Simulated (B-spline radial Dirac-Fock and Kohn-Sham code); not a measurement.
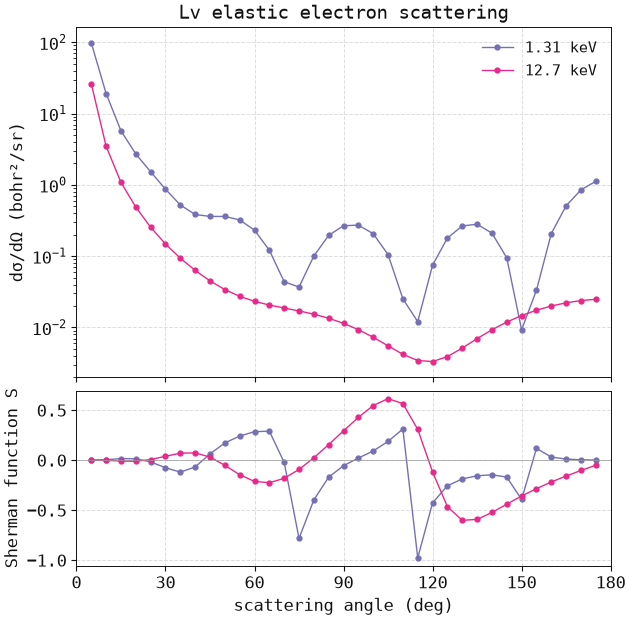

**Figure.** Differential cross section for elastic electron scattering and the Sherman function against angle at 1.31 keV and 12.7 keV, computed at the marked angles. System: the livermorium atom. Level of theory: Dirac partial waves in the static Dirac–Fock field with Furness–McCarthy exchange, no polarisation or absorption; calculated with a radial B-spline solver.

Summarise the result.

At 1.31 keV the cross section is 97.7 bohr²/sr at 5°, 0.27 at 90° and 1.1 at 175°, with minima near 75°, 115° and 150°; among the marked angles the Sherman function is largest in size at 115° (−0.98), though it can peak far more sharply between them at a deep minimum; the integral is 12.0 bohr². At 12.7 keV the cross section is 26.2 bohr²/sr at 5°, 0.011 at 90° and 0.025 at 175°, with a minimum near 120°; among the marked angles the Sherman function is largest in size at 105° (0.62), though it can peak far more sharply between them at a deep minimum; the integral is 4.02 bohr².
